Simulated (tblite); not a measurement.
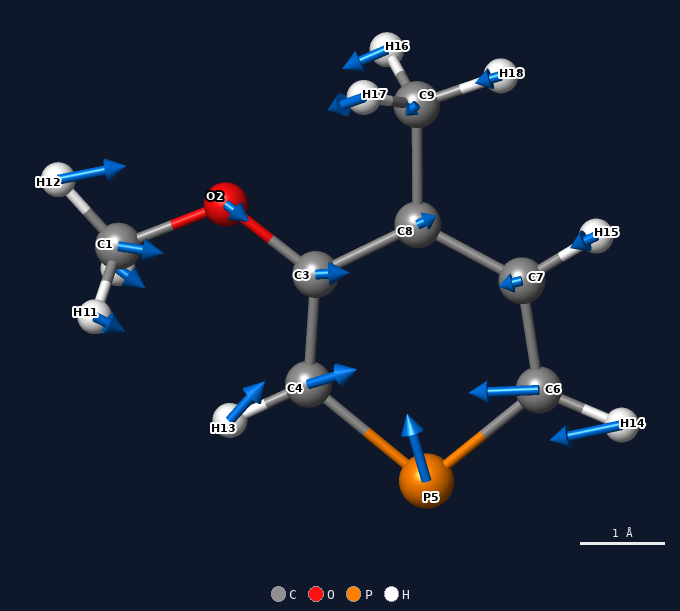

A relaxation of C$_{7}$H$_{9}$OP. The starting structure is drawn; blue arrows show the displacements, magnified 10 times. The two geometries are superimposed by the best rigid fit.

The picture is a ball-and-stick view, seen at a tilt.

Computed with tblite 0.8.0, GFN2-xTB geometry optimisation, gas phase. 

**Describe the change and its energy.**

Over 24 geometry steps the energy falls by 38.5 kJ/mol. The atom that moves furthest after the best rigid fit is an H atom (0.091 Å). By element the largest moves are H 0.091 Å, P 0.086 Å, C 0.086 Å, O 0.036 Å. Among the contacts that change: C–P 1.831 → 1.726 Å, C–C 1.419 → 1.383 Å, C–O 1.432 → 1.405 Å, C–C 1.522 → 1.497 Å. Among the angles between lasting bonds that change: C–C–C 117.5° → 120.6°, H–C–H 110.1° → 107.2°, C–C–H 121.5° → 119.1°.

Cost: the GFN2-xTB geometry optimisation behind this (18 atoms in its input) needed 0.13 s on one thread of AMD EPYC 9R45, with a peak memory of 0.18 GiB. The host was shared, so the time is rough.
